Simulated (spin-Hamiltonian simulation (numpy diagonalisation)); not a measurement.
# Simulated EPR of a boron centre

A spin Hamiltonian for a spin-1/2 centre with a boron nucleus, solved numerically at 9.3 GHz and averaged over a powder, gives this EPR spectrum. It is a simulation with set parameters, not a fit to a sample.

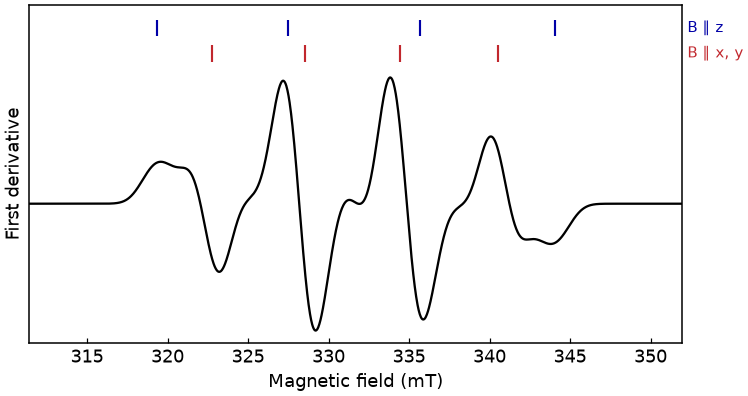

```
                    parameter                                                               value
              electron spin S                                                                 1/2
              g along x, y, z                                              2.0028, 2.0028, 2.0028
   A(¹¹B) along x, y, z (MHz)                                                       166, 166, 231
                     isotopes                                                             natural
           neighbouring atoms  1 × N, 15.6 MHz (isotropic) and a dipolar part of 0.480 MHz to ¹⁴N
    microwave frequency (GHz)                                                                 9.3
line width, peak to peak (mT)                                                                 1.5
```

The marks above the curve show where single crystallites absorb with the field along the named axis, the nucleus included. The ¹¹B nucleus (spin 3/2) splits the signal into four. The widest comb belongs to crystallites whose z axis lies along the field: 319.3 to 344.1 mT in steps of 8.24 mT on average, which is |A| = 231 MHz at g = 2.003. A fifth of natural boron is ¹⁰B, whose spin of 3 adds seven lines of its own. The ¹⁴N neighbour couples by only 0.56 mT a step, under the line width of 1.5 mT, so it broadens the lines without splitting them.
